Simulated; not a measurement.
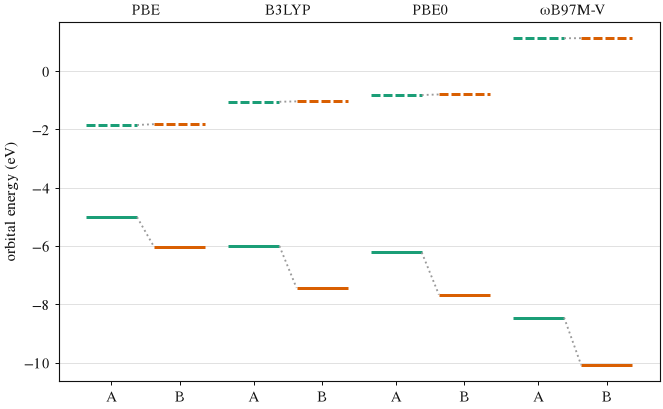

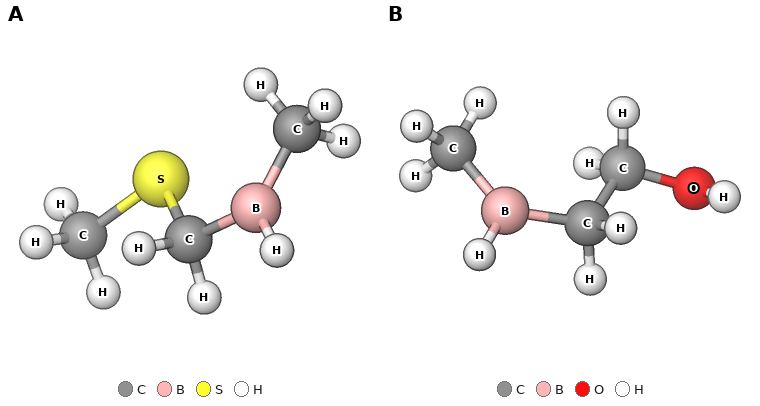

One change: A, C₃H₉BS (SMILES CBCSC), becomes B, C₃H₉BO (SMILES CBCCO). CH₃S (bound through S) on C is replaced by CH₃O (bound through C). HOMO (solid) and LUMO (dashed) computed in def2-TZVPP at PBE0-D4/def2-TZVP geometries, both minima by their frequencies, gas phase. Empty levels above zero depend strongly on the basis.

Q: What does the change do to HOMO and LUMO?

A: PBE: the HOMO falls by 1.03 eV, the LUMO rises by 0.03 eV, and the separation goes from 3.16 to 4.21 eV. B3LYP: the HOMO falls by 1.43 eV, the LUMO hardly moves, and the separation goes from 4.95 to 6.40 eV. PBE0: the HOMO falls by 1.44 eV, the LUMO rises by 0.02 eV, and the separation goes from 5.40 to 6.86 eV. ωB97M-V: the HOMO falls by 1.63 eV, the LUMO hardly moves, and the separation goes from 9.58 to 11.22 eV.

Q: Do the functionals agree on the effect?

A: They agree on the direction for both levels; the HOMO shift lies between −1.63 and −1.03 eV and the LUMO shift between 0.00 and 0.03 eV, while the separations themselves differ by up to 7.0 eV between functionals.

Known limits of this run: one conformer of each flexible molecule.
